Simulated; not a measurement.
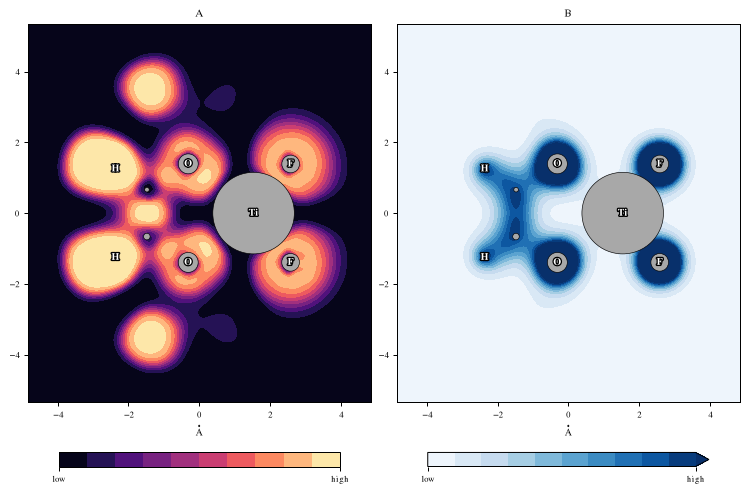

C4H10F4O2Ti (TiF4(dme)): 2 fields on the plane of atoms F20, Ti1 and F21, with unlabelled colour scales. Grey discs cover the atomic cores.

Geometry: PBE0-D4/def2-SVP.

The calculation used an electronic-structure code, RKS PBE0-D4/def2-TZVP.

Q: The panels show electron density and electron localisation function in some order. Assign them.

A: Panel A: electron localisation function. Panel B: electron density. From the grid: Ti–F (1.74 Å): ρ at the midpoint is about 1.1 e/Å³; the ELF peaks at about 0.85 in the valence shell of F, 0.5 Å from its nucleus, and drops to about 0.20 between the two atoms. Ti–O (2.31 Å): ρ is about 0.28 e/Å³ halfway; the ELF is about 0.15 at the midpoint.

The PBE0-D4/def2-TZVP single point behind this (21 atoms in its input) took 16 s of wall time on 6 threads of Intel Xeon at 2.7 GHz. The host was shared, so the time is rough. The program was a development build.
